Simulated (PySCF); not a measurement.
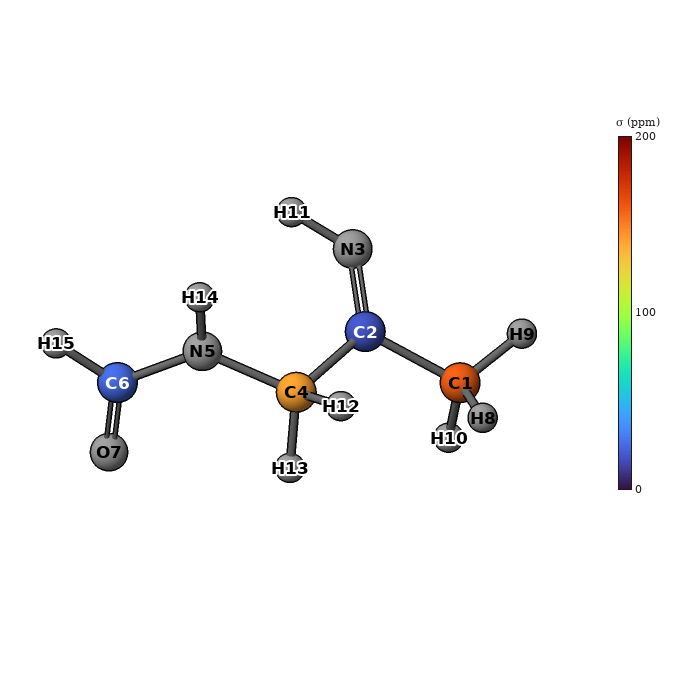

Atoms are coloured by their isotropic NMR shieldings (C only, the others grey). Geometry: a frame of a GFN2-xTB molecular-dynamics simulation, not a minimum. Properties computed with GIAO PBE0/pcSseg-1 NMR shielding, non-relativistic, gas phase (PySCF 2.14.0).

> Which C atom is the most shielded (lowest chemical shift)?

C1 (158.3 ppm).

> Which C atom is the least shielded (highest chemical shift)?

C2 (20.2 ppm).

> How wide is the range of C shifts?

138.1 ppm.

List the isotropic NMR shieldings of the C atoms.

| atom | σ (ppm) |
| --- | --- |
| C1 | 158.3 |
| C2 | 20.2 |
| C4 | 140.3 |
| C6 | 26.0 |

Timing: the PBE0/pcSseg-1 NMR shielding run behind this (15 atoms in its input) took 15 s (wall time) on one thread of Arm Neoverse V1, with a peak memory of 0.79 GiB. The host was shared with other jobs, which can slow a run.
